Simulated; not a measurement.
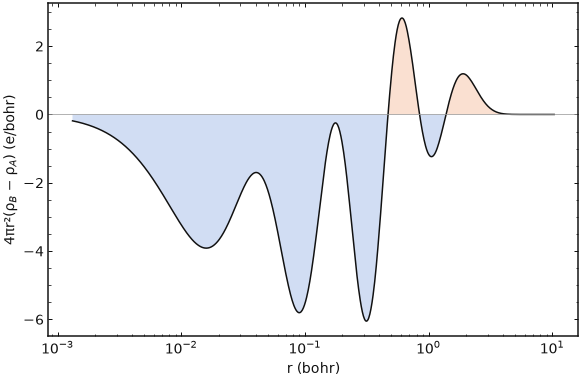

Two nuclei with the same 36 electrons, [Kr], were computed: Sr²⁺; Zr⁴⁺. All numbers are computed, not measured: scalar-relativistic Kohn-Sham, LB94 model potential, spin-unpolarised, spherical densities, finite nucleus (the in-house radial solver).

The plot shows the radial density of run B less that of run A; on the logarithmic r axis, areas aren't charges.

### Assign A and B and describe the change of the density.

A is Zr⁴⁺; B is Sr²⁺. B holds 2.0 electrons more than A where the difference is positive (most at r = 0.61 bohr) and 2.0 electrons fewer where it is negative (most at r = 0.32 bohr), with no net change. The larger nuclear charge draws every shell in.

Run times: of two timed runs behind this, the shorter took 2.9 s of wall time and the longer 3 s, on one thread (processor not recorded).
